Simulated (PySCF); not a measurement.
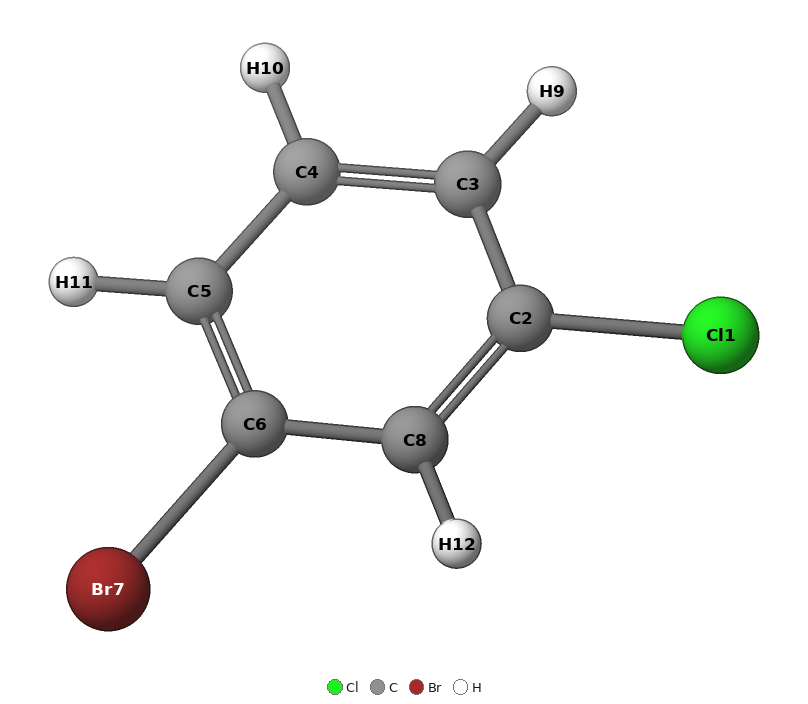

The atoms are numbered. Computed geometry: GFN2-xTB optimisation. No frequency run is at hand to confirm it as a minimum.

Estimate the angles Cl1–C2–C3, C2–C3–H9, C2–C8–C6, C2–C8–H12, C3–C2–C8, C3–C4–C5, C3–C4–H10, C4–C5–C6, C5–C6–Br7, C5–C6–C8, C6–C5–H11, C6–C8–H12.

```csv
angle,degrees
Cl1–C2–C3,119.8
C2–C3–H9,119.9
C2–C8–C6,118.4
C2–C8–H12,120.7
C3–C2–C8,121.0
C3–C4–C5,120.7
C3–C4–H10,119.7
C4–C5–C6,118.8
C5–C6–Br7,119.4
C5–C6–C8,121.7
C6–C5–H11,120.2
C6–C8–H12,120.9
```

The TDDFT PBE0/def2-SVPD run behind this (12 atoms in its input) took 47 s of wall time on one thread (processor not recorded).
